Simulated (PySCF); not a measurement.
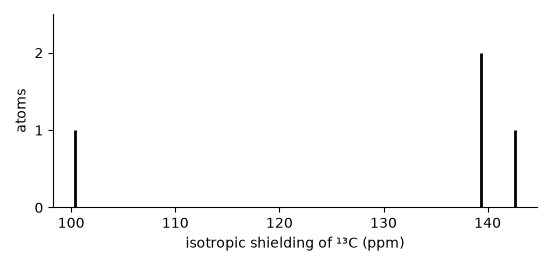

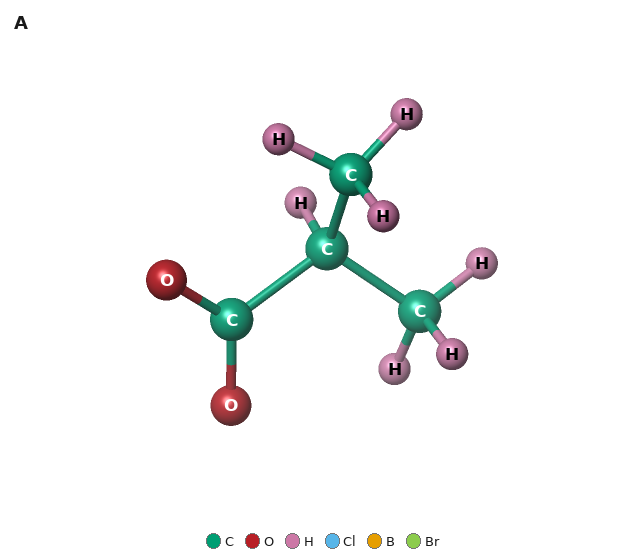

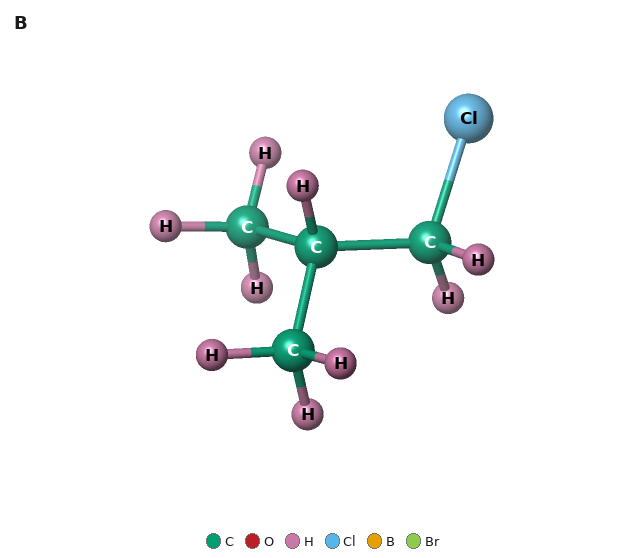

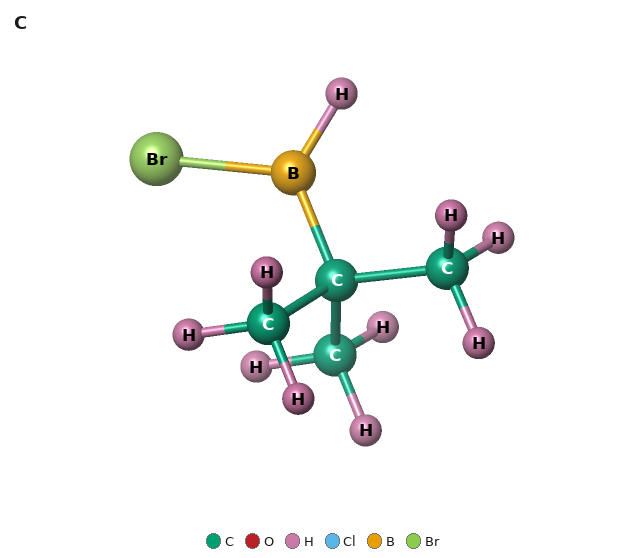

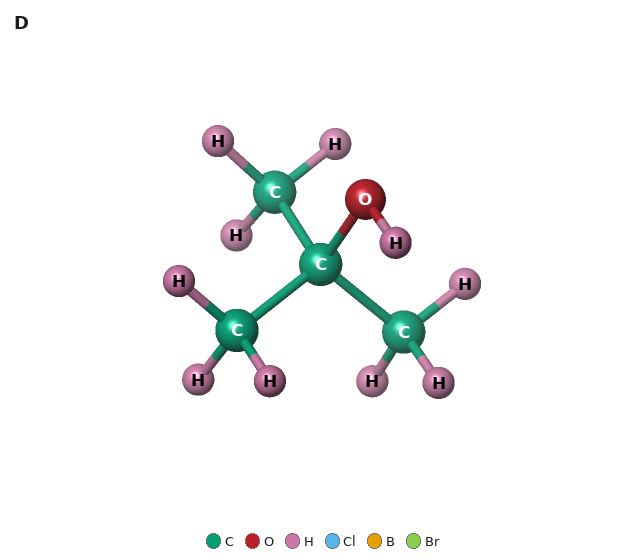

The sticks are computed shieldings of one of the molecules, for one fixed geometry (PBE0-D3(BJ)/def2-SVP) with near-equal lines merged to their mean. Low shielding means a high chemical shift. Method: GIAO WP04/pcSseg-1 NMR shielding, non-relativistic, gas phase (PySCF 2.14.0).

> Which molecule gives this pattern?

D, `CC(C)(C)O`. Its 4 C atoms give lines at 100.4, 139.3 (2 atoms), 142.6 ppm.

Cost: 4 timed runs behind this (WP04/pcSseg-1 NMR shielding; inputs of 13 to 16 atoms) took 11 to 23 s of wall time each, on one thread (processor not recorded).
